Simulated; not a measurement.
CH4ClFOTi

Input

```
crystal:
  periodic: [false, false, false]
  atoms:
    - {symbol: C, position_ang: [-1.283308, 0.014516, -0.308445]}
    - {symbol: Ti, position_ang: [0.753841, 0.059952, -0.201011]}
    - {symbol: O, position_ang: [1.140949, -0.371101, 1.460399]}
    - {symbol: F, position_ang: [1.316966, -1.120885, -1.368079]}
    - {symbol: Cl, position_ang: [1.348904, 2.115764, -0.725802]}
    - {symbol: H, position_ang: [-1.698422, 0.727501, 0.408731]}
    - {symbol: H, position_ang: [-1.591077, 0.281726, -1.323238]}
    - {symbol: H, position_ang: [-1.627516, -0.995440, -0.067209]}
    - {symbol: H, position_ang: [1.728263, -0.758432, 2.107554]}
basis:
  gaussian: {orbitals: def2-TZVPP}
hamiltonian: {xc: pbe0, dispersion: d4}
output: {orbitals: {seedname: orbitals}}
```

Run with:

```sh
dft run in.yaml --threads 4 --pin off --events-out ev --progress --plain --max-ram 10444MiB
```

Geometry: PBE0-D4/def2-TZVP.

Computed with RKS PBE0-D4/def2-TZVPP.

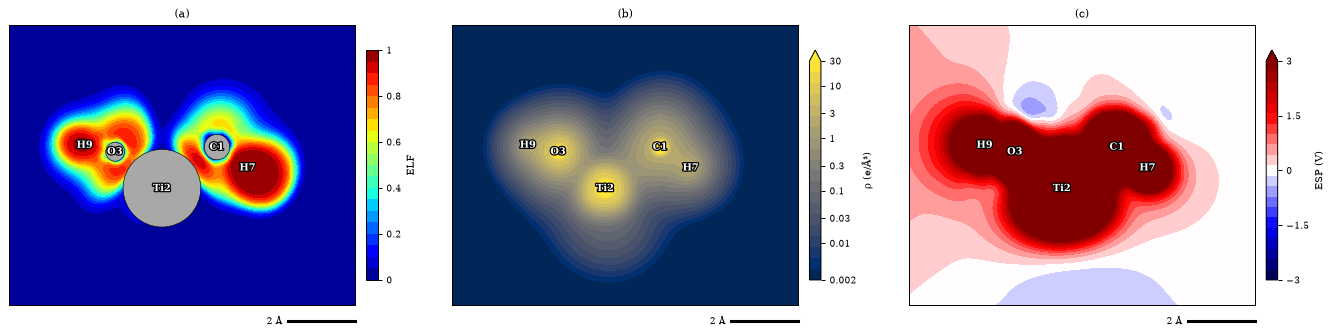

Figure 1. (a) electron localisation function; (b) electron density; (c) molecular electrostatic potential on the plane of atoms C1, Ti2 and O3. Grey discs cover the atomic cores in the ELF map.

> Read the bonding off the picture.

The plane passes through C, Ti, O and H nuclei. Ti–O (1.76 Å): ρ at the midpoint is about 1.1 e/Å³; the ELF peaks at about 0.80 in the valence shell of O, 0.5 Å from its nucleus, and is about 0.25 at the midpoint. C–Ti (2.04 Å): the density is about 0.84 e/Å³ at the midpoint; the ELF peaks at about 0.95 in the valence shell of C, 0.7 Å from its nucleus, and is about 0.65 at the midpoint. O–H (0.96 Å): ρ is about 3.8 e/Å³ halfway; the ELF climbs to about 1 towards the hydrogen, as it does in any bond to H (an ordinary covalent bond to hydrogen). C–H (1.09 Å): the density is about 1.9 e/Å³ at the midpoint; the ELF climbs to about 1 towards the hydrogen; a covalent bond by its length. In this plane, outside the dense part of the molecule, the potential is most negative (−0.7 V) near O3.

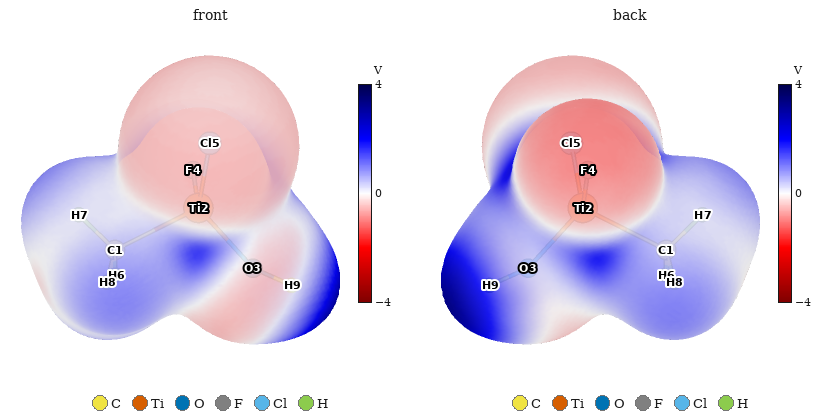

Figure 2. The electrostatic potential painted on the density surface at 0.002 e/bohr³, seen from the front and from behind; the colour scale runs from red (negative) to blue (positive).

> Which sites attract a positive test charge, and which a negative one?

A positive charge is drawn to the negative regions and a negative charge to the positive ones. The most negative region (about −1.0 V, or −23 kcal/mol for a unit charge) lies over F4, the most positive (about +3.2 V, or +74 kcal/mol for a unit charge) over H9.

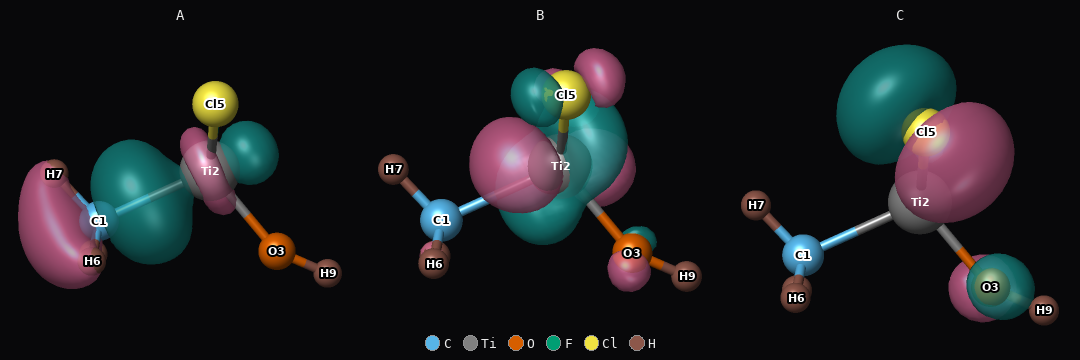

Figure 3. Three frontier orbitals at ±0.15 Å⁻³ᐟ² (teal and pink are the two phases), in no order.

> Which picture is the HOMO−1, the HOMO and the LUMO?

C is the HOMO−1 (−9.23 eV). Its weight (Hirshfeld) is mainly on Cl5 (about 80 %), O3 (about 10 %) and Ti2 (about 10 %); largely a lone pair of Cl5. A is the HOMO (−8.45 eV). It lies mainly on C1 (about 50 %) and Ti2 (about 35 %). B is the LUMO (−2.30 eV). Its weight (Hirshfeld) is mainly on Ti2 (about 75 %) and Cl5 (about 10 %).

> What is the HOMO–LUMO gap?

6.15 eV between the orbital energies.

The PBE0-D4/def2-TZVPP single point behind this (9 atoms in its input) took 7 s (wall time) on 4 threads of Arm Neoverse N1. The host was shared with other jobs. The program was a development build.
